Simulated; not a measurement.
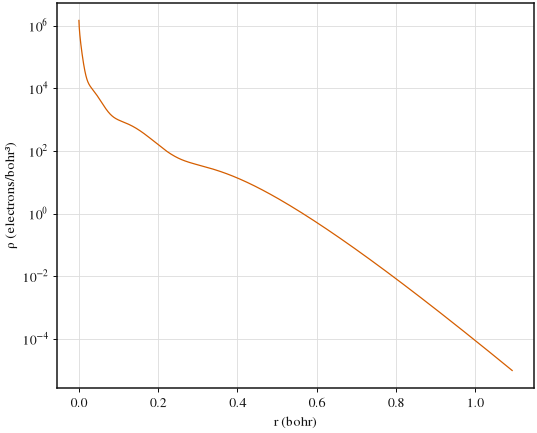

The polonium ion Po⁴⁸⁺ in the configuration [Kr]. All numbers are computed, not measured: scalar-relativistic Kohn-Sham, PBEsol, spin-polarised, spherical densities, finite nucleus (the in-house radial solver).

The plot shows the electron density ρ(r) on a logarithmic scale.

### Read the plot.

The density falls from 1.5×10⁶ electrons/bohr³ at the inner end (r = 0.00060 bohr) to 0.001 at r = 0.895 bohr, a common measure of the size of an atom or ion. The steps in the slope mark the shells; the radial density has its minima at 0.020 and 0.087 bohr.

Run time: the run behind this needed 0.18 s (wall time) on one thread (processor not recorded).
